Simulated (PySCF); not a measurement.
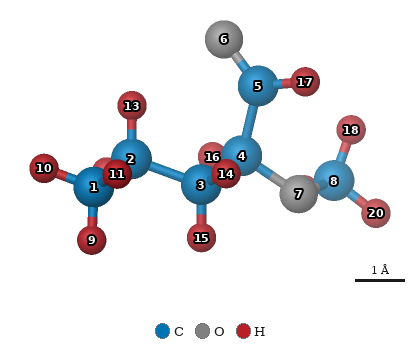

Fig. 1: The input geometry (ball-and-stick view, seen at a tilt; atoms are numbered from 1 in the order of the input). Bond lengths as drawn: C–C 1.51 to 1.54 Å, C–H 1.09 to 1.11 Å and C–O 1.20 to 1.41 Å.

**NMR shielding calculation of C$_{6}$H$_{12}$O$_{2}$**

The run: NMR shielding calculation of C$_{6}$H$_{12}$O$_{2}$. Method and program: GIAO PBE0/pcSseg-1 NMR shielding, non-relativistic, gas phase (PySCF 2.14.0).

The geometry comes from this level: GFN2-xTB. Figures and captions count atoms from 1; the log counts them from 0 in places.

## Input
```
{"job": {"kind": "nmr", "xc": "PBE0", "basis": "pcSseg-1"}, "charge": 0, "multiplicity": 1}
C     -2.981988    -0.084683    -0.711963
C     -1.728926     0.385108     0.017044
C     -0.480831    -0.283253    -0.550191
C      0.806727     0.135370     0.184388
C      0.811697    -0.566119     1.522714
O      0.282165    -0.164358     2.519939
O      1.905672    -0.255659    -0.610382
C      3.132410     0.280680    -0.177905
H     -2.921861     0.158971    -1.770481
H     -3.865006     0.395709    -0.298523
H     -3.099556    -1.161474    -0.614668
H     -1.637007     1.468699    -0.081839
H     -1.815567     0.156858     1.080823
H     -0.577142    -1.369829    -0.496946
H     -0.350857    -0.015201    -1.600042
H      0.805446     1.227276     0.334429
H      1.324621    -1.547728     1.485648
H      3.384809    -0.043285     0.838060
H      3.113159     1.377154    -0.201290
H      3.886883    -0.083557    -0.871850
```

The first line tells a small driver script what to run in PySCF; the rest is the geometry in Å.

Hardware: 1 CPU thread, shared host.

Launch command:
```bash
OMP_NUM_THREADS=1 python <driver script> task.json out
```

## The program's output
```
coarse grid: 16128 points
cycle   1  E = -385.5604003803  dE =  9.481e-01  |g| = 9.026e-01  |ddm| = 3.761e+00
cycle   2  E = -385.1671185237  dE =  3.933e-01  |g| = 1.703e+00  |ddm| = 2.059e+00
cycle   3  E = -385.7123407590  dE = -5.452e-01  |g| = 2.056e-01  |ddm| = 1.506e+00
cycle   4  E = -385.7202580716  dE = -7.917e-03  |g| = 8.564e-02  |ddm| = 2.277e-01
cycle   5  E = -385.7214903204  dE = -1.232e-03  |g| = 2.284e-02  |ddm| = 7.395e-02
cycle   6  E = -385.7215899083  dE = -9.959e-05  |g| = 5.780e-03  |ddm| = 1.955e-02
cycle   7  E = -385.7215963859  dE = -6.478e-06  |g| = 1.412e-03  |ddm| = 5.178e-03
final grid: 154128 points
cycle   8  E = -385.7919826645  dE = -3.118e-05  |g| = 1.642e-02  |ddm| = 3.130e-02
cycle   9  E = -385.7918842813  dE =  9.838e-05  |g| = 2.833e-02  |ddm| = 2.900e-02
cycle  10  E = -385.7920330326  dE = -1.488e-04  |g| = 3.624e-03  |ddm| = 1.949e-02
cycle  11  E = -385.7920355912  dE = -2.559e-06  |g| = 4.580e-04  |ddm| = 2.572e-03
cycle  12  E = -385.7920356242  dE = -3.300e-08  |g| = 1.909e-04  |ddm| = 5.674e-04
cycle  13  E = -385.7920356315  dE = -7.294e-09  |g| = 2.888e-05  |ddm| = 1.826e-04
cycle  14  E = -385.7920356317  dE = -1.742e-10  |g| = 1.079e-05  |ddm| = 3.439e-05
```

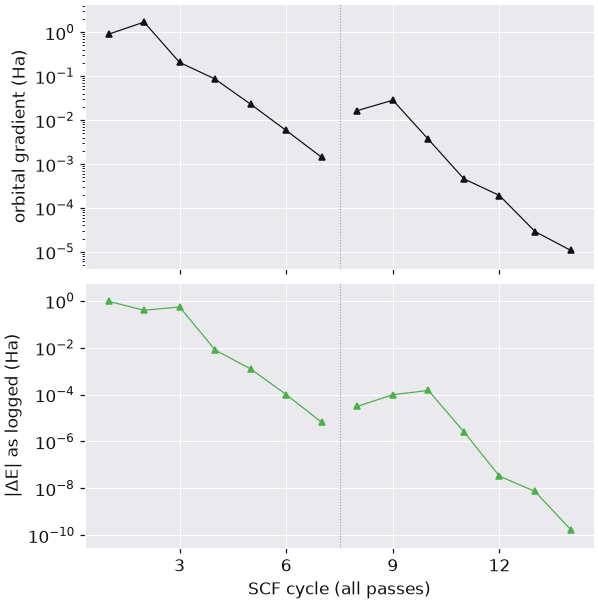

Fig. 2: Convergence of the self-consistent field: orbital gradient and size of the energy change against the SCF cycle. The dotted line marks the change from a coarse to the final integration grid. The first 7 cycles use a coarse grid, the final grid takes over at cycle 8, and the field converges after 14 cycles in all.

```
converged SCF energy = -385.7920356317

GIAO shielding tensors (ppm)
atom      isotropic    diamagn.    paramagn.     s11        s22        s33       span
  0 C      170.520     244.969     -74.449    159.836    163.624    188.099     28.263
  1 C      165.646     248.878     -83.232    153.961    169.173    173.802     19.841
  2 C      150.149     249.924     -99.775    119.782    153.178    177.487     57.705
  3 C       96.273     251.672    -155.399     78.454     91.048    119.319     40.865
  4 C      -28.623     251.882    -280.505   -118.946    -44.064     77.142    196.087
  5 O     -374.640     400.664    -775.304  -1031.678   -455.207    362.964   1394.642
  6 O      296.495     397.935    -101.439    262.731    288.416    338.339     75.607
  7 C      126.271     243.690    -117.419     94.687    101.792    182.335     87.648
  8 H       30.801      28.857       1.945     26.575     29.016     36.813     10.238
  9 H       30.465      27.116       3.349     25.684     27.709     38.001     12.317
 10 H       30.959      28.976       1.983     26.653     29.222     37.003     10.350
 11 H       30.597      32.628      -2.031     25.646     30.140     36.006     10.360
 12 H       30.349      32.756      -2.407     24.425     30.975     35.646     11.221
 13 H       30.395      33.952      -3.557     26.117     31.380     33.688      7.571
 14 H       30.092      33.737      -3.644     25.279     30.937     34.061      8.782
 15 H       28.646      34.854      -6.208     25.189     29.590     31.160      5.971
 16 H       21.636      30.228      -8.593     17.817     22.239     24.851      7.034
 17 H       28.245      28.587      -0.342     23.866     26.088     34.780     10.914
 18 H       28.344      28.983      -0.638     24.634     26.055     34.344      9.710
 19 H       27.724      27.798      -0.074     23.727     25.205     34.240     10.513
```

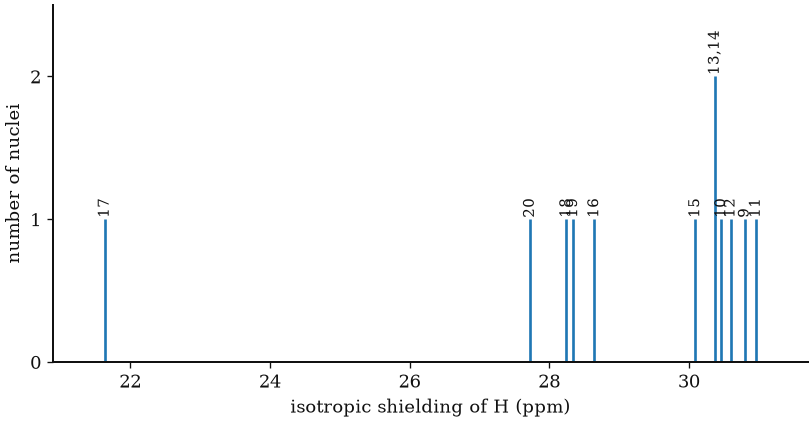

Fig. 3: Isotropic shieldings of the hydrogen nuclei in this fixed geometry, labelled by atom number; shielding grows to the right, so chemical shift grows to the left. The least shielded is H17 (21.6 ppm), the most shielded H11 (31.0 ppm).

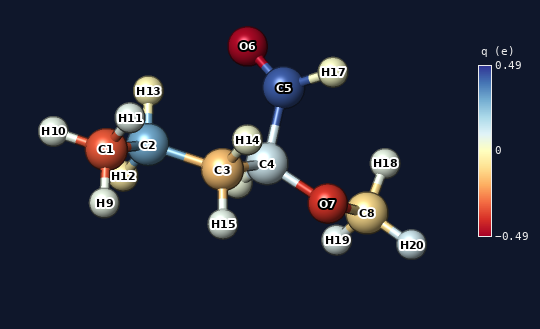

Fig. 4: ESP-fitted charges, as the colour of each atom (ball-and-stick view, seen at a tilt; atoms are numbered from 1 in the order of the input). By element: C −0.32 to +0.43, O −0.47 to −0.38 and H −0.05 to +0.12 e.

## Summary

| quantity | value |
| --- | --- |
| outcome | converged |
| total energy | −385.792036 hartree |
| HOMO | −7.18 eV |
| LUMO | −0.89 eV |
| dipole moment | 1.78 D |
| isotropic shielding, C | −28.6 to 170.5 ppm |
| isotropic shielding, O | −374.6 to 296.5 ppm |
| isotropic shielding, H | 21.6 to 31.0 ppm |
| wall time | 16 s |
| peak memory | 0.86 GiB |

Hardware: one thread of AMD EPYC 9R45. The machine was shared with other jobs.
